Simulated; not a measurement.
# BH$_{3}$: geometry relaxation

System: BH$_{3}$.
Method: B3LYP/def2-SVP, RKS.

Figures and captions count atoms from 1; the log counts them from 0 in places.

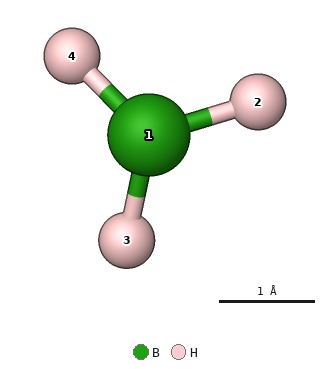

The input geometry (ball-and-stick view, seen on its broad side; atoms are numbered from 1 in the order of the input). Bond lengths as drawn: B–H 1.21 Å.

Input:
```yaml
basis:
  gaussian: {orbitals: def2-SVP}
crystal:
  periodic: [false, false, false]
  atoms:
    - symbol: B
      position_ang: [-0.191300, 0.250800, -0.775400]
    - symbol: H
      position_ang: [-0.078200, -0.728400, -1.481000]
    - symbol: H
      position_ang: [-1.332600, 0.649700, -0.687200]
    - symbol: H
      position_ang: [0.604400, 1.126600, -1.038400]
hamiltonian: {xc: {name: B3LYP}}
relax: {}
```

Run on 1 thread of Arm Neoverse V2, 24 GiB of memory available, shared host.

Command:
```bash
dft run run.yaml --threads 1 --pin off --max-ram 3480MiB --events-out events.jsonl --progress --plain --runs-dir runs
```

What the program printed:
```
The last accepted step is kept in runs//last_step.txt (removed where the run ends without a failure and the disk answers)
Functional definition: B3LYP
  name "B3LYP"
  parameter a0 = 0.2
  parameter ax = 0.72
  parameter ac = 0.81
  exchange = (1 - a0 - ax)*slater_x + ax*b88_x + a0*exact_x
  correlation = (1 - ac)*vwn_rpa_c + ac*lyp_c
326 factors; integrals over basis functions are off by at most 4.3e-4 eV
mean field evaluation 1: about -722.2655 eV, gradient 1.3e1 eV
mean field evaluation 2: about -722.7632 eV, gradient 7.2e0 eV
mean field evaluation 4: about -722.9627 eV, gradient 1.5e-1 eV
mean field evaluation 8: about -722.9606 eV, gradient 4.6e-4 eV
mean field -722.96055145 eV, -26.5683102255 hartree, gradient 1.2e-5 eV, S^2 0.000000; 0 other end points of the search recorded, 0 dependent functions left out
the calculation of the forces begins
reference -722.96073108 eV, -26.5683168267 hartree; 4, 4 occupied and 25, 25 virtual orbitals, 326 factors
relax step   1: F+E_penalty+E_count = -722.96055145 eV  Δ(F+E_penalty+E_count) = +0.000e0 eV  max|allowed force component| = 3.284e0 eV/Å  Δτ_max = 0.0000 Å  (18 SCF iters, accepted)
these checks for a lower state are left out or cut short: starts, cluster_reference, orbital_swaps, neighbouring_geometries, increment
326 factors; integrals over basis functions are off by at most 4.3e-4 eV
mean field evaluation 16: about -723.5106 eV, gradient 6.1e-5 eV
mean field -723.51058998 eV, -26.5885237686 hartree, gradient 6.1e-5 eV, S^2 0.000000; 0 other end points of the search recorded, 0 dependent functions left out
the calculation of the forces begins
reference -723.51076947 eV, -26.5885303648 hartree; 4, 4 occupied and 25, 25 virtual orbitals, 326 factors
relax step   2: F+E_penalty+E_count = -723.51058998 eV  Δ(F+E_penalty+E_count) = -5.500e-1 eV  max|allowed force component| = 6.275e-1 eV/Å  Δτ_max = 0.1971 Å  (19 SCF iters, accepted)
these checks for a lower state are left out or cut short: starts, cluster_reference, orbital_swaps, neighbouring_geometries, increment
326 factors; integrals over basis functions are off by at most 3.8e-4 eV
mean field -723.54153563 eV, -26.5896610003 hartree, gradient 1.7e-5 eV, S^2 0.000000; 0 other end points of the search recorded, 0 dependent functions left out
the calculation of the forces begins
reference -723.54171460 eV, -26.5896675775 hartree; 4, 4 occupied and 25, 25 virtual orbitals, 326 factors
relax step   3: F+E_penalty+E_count = -723.54153563 eV  Δ(F+E_penalty+E_count) = -3.095e-2 eV  max|allowed force component| = 2.787e-1 eV/Å  Δτ_max = 0.0478 Å  (19 SCF iters, accepted)
these checks for a lower state are left out or cut short: starts, cluster_reference, orbital_swaps, neighbouring_geometries, increment
326 factors; integrals over basis functions are off by at most 3.7e-4 eV
mean field -723.54742529 eV, -26.5898774413 hartree, gradient 1.5e-5 eV, S^2 0.000000; 0 other end points of the search recorded, 0 dependent functions left out
the calculation of the forces begins
reference -723.54760371 eV, -26.5898839981 hartree; 4, 4 occupied and 25, 25 virtual orbitals, 326 factors
relax step   4: F+E_penalty+E_count = -723.54742529 eV  Δ(F+E_penalty+E_count) = -5.890e-3 eV  max|allowed force component| = 1.447e-2 eV/Å  Δτ_max = 0.0121 Å  (19 SCF iters, accepted)
these checks for a lower state are left out or cut short: starts, cluster_reference, orbital_swaps, neighbouring_geometries, increment
326 factors; integrals over basis functions are off by at most 3.6e-4 eV
mean field -723.54744059 eV, -26.5898780037 hartree, gradient 9.7e-6 eV, S^2 0.000000; 0 other end points of the search recorded, 0 dependent functions left out
the calculation of the forces begins
reference -723.54761899 eV, -26.5898845596 hartree; 4, 4 occupied and 25, 25 virtual orbitals, 326 factors
relax step   5: F+E_penalty+E_count = -723.54744059 eV  Δ(F+E_penalty+E_count) = -1.531e-5 eV  max|allowed force component| = 9.089e-4 eV/Å  Δτ_max = 0.0006 Å  (14 SCF iters, accepted)
326 factors; integrals over basis functions are off by at most 3.6e-4 eV
mean field evaluation 32: about -723.5474 eV, gradient 9.7e-6 eV
```

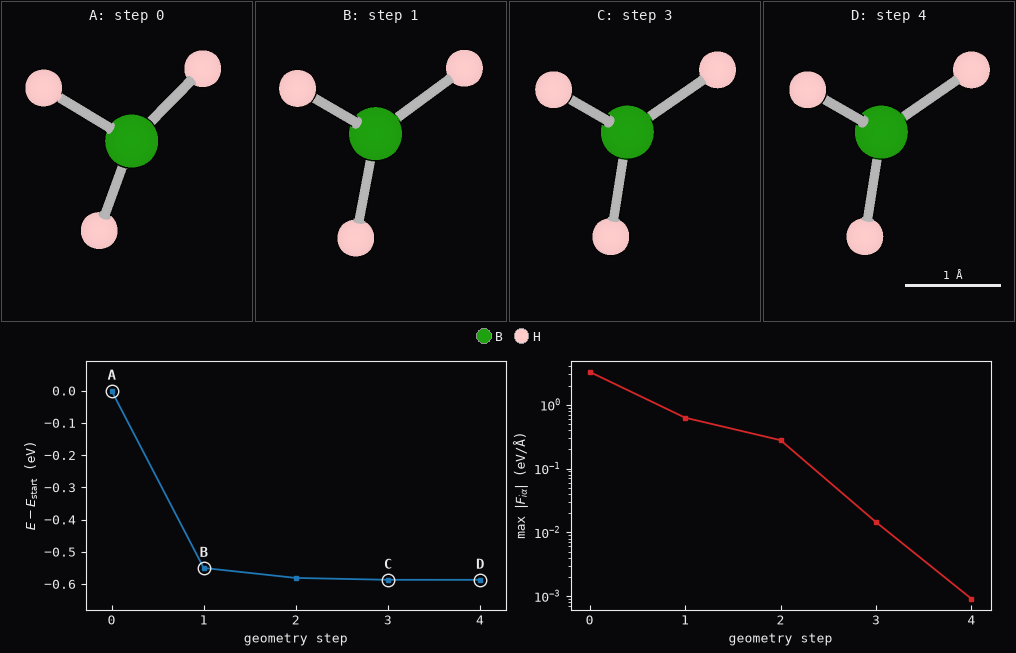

Frames of the relaxation (ball-and-stick view, seen at a tilt) above the curves, on which the letters mark them (the first geometry is step 0 here and step 1 in the log).

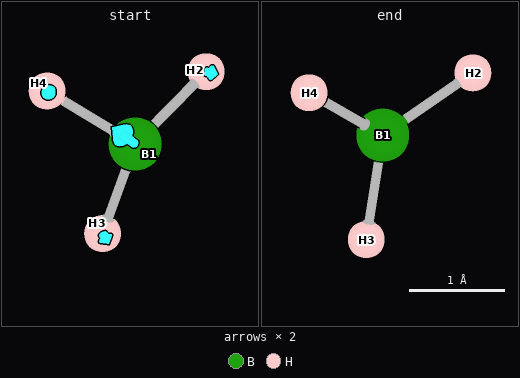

Before (left) and after (right) the relaxation, at one scale (ball-and-stick view, seen at a tilt). The teal arrows give the displacements, magnified 2 times. The largest move after the best rigid fit is that of B1, 0.24 Å. Largest moves by element: B 0.24 Å, H 0.09 Å. Among the contacts that change: B1–H2 1.212 → 1.204 Å. Among the angles that change: H2–B1–H3 113.3° → 120.0°. Over 4 geometry steps the energy falls by 0.587 eV. The largest force component goes from 3.3 to 0.00091 eV/Å. (Atoms are counted from 1 in the order of the input.)

```
mean field -723.54744059 eV, -26.5898780037 hartree, gradient 9.7e-6 eV, S^2 0.000000; 1 other end points of the search recorded, 0 dependent functions left out
the calculation of the forces begins
reference -723.54761899 eV, -26.5898845596 hartree; 4, 4 occupied and 25, 25 virtual orbitals, 326 factors
Total energy: -723.54761899 eV, -26.5898845596 hartree
Atom 0 at    -0.249425     0.324677    -0.995498 Å, force    -0.000011     0.000004    -0.000023 eV/Å
Atom 1 at    -0.053119    -0.785259    -1.419962 Å, force    -0.000159     0.000909     0.000356 eV/Å
Atom 2 at    -1.345066     0.634059    -0.602413 Å, force     0.000903    -0.000256    -0.000316 eV/Å
Atom 3 at     0.649910     1.125223    -0.964126 Å, force    -0.000733    -0.000656    -0.000018 eV/Å
Dipole moment:     0.000000     0.000001     0.000002 e Å
```

Trajectory as extended XYZ (Å, eV, eV/Å), 5 frames, from step=1 to step=5:
```
4
Properties=species:S:1:pos:R:3:forces:R:3 step=1 energy=-722.96055
B    -0.1913    0.2508   -0.7754   -0.8679   1.1013  -3.2839
H    -0.0782   -0.7284   -1.4810    0.3277  -0.5857   1.0112
H    -1.3326    0.6497   -0.6872    0.0733  -0.3065   1.1720
H     0.6044    1.1266   -1.0384    0.4668  -0.2091   1.1006
4
Properties=species:S:1:pos:R:3:forces:R:3 step=2 energy=-723.51059
B    -0.2392    0.3116   -0.9566   -0.1659   0.2104  -0.6275
H    -0.0529   -0.8017   -1.4409   -0.0306   0.4150   0.3947
H    -1.3690    0.6442   -0.6080    0.5340  -0.2054   0.0374
H     0.6633    1.1446   -0.9765   -0.3376  -0.4200   0.1954
4
Properties=species:S:1:pos:R:3:forces:R:3 step=3 energy=-723.54154
B    -0.2508    0.3264   -1.0006    0.0210  -0.0269   0.0799
H    -0.0506   -0.7974   -1.4227   -0.0547   0.2787   0.0765
H    -1.3561    0.6367   -0.5966    0.2592  -0.0662  -0.1222
H     0.6597    1.1330   -0.9621   -0.2255  -0.1855  -0.0343
4
Properties=species:S:1:pos:R:3:forces:R:3 step=4 energy=-723.54742
B    -0.2494    0.3247   -0.9955    0.0002  -0.0003   0.0008
H    -0.0530   -0.7858   -1.4202   -0.0026   0.0145   0.0052
H    -1.3456    0.6342   -0.6022    0.0141  -0.0039  -0.0053
H     0.6504    1.1256   -0.9641   -0.0117  -0.0103  -0.0007
4
Properties=species:S:1:pos:R:3:forces:R:3 step=5 energy=-723.54744
B    -0.2494    0.3247   -0.9955    0.0000   0.0000   0.0000
H    -0.0531   -0.7853   -1.4200   -0.0002   0.0009   0.0004
H    -1.3451    0.6341   -0.6024    0.0009  -0.0003  -0.0003
H     0.6499    1.1252   -0.9641   -0.0007  -0.0007   0.0000
```

Results in brief:

```csv
quantity,value
outcome,converged
total energy,−26.589885 hartree
basis functions,29
largest force,0.001 eV/Å
SCF solution under orbital rotations,stable
dipole moment,0.00 D
wall time,1.5 s
peak memory,0.084 GiB
```
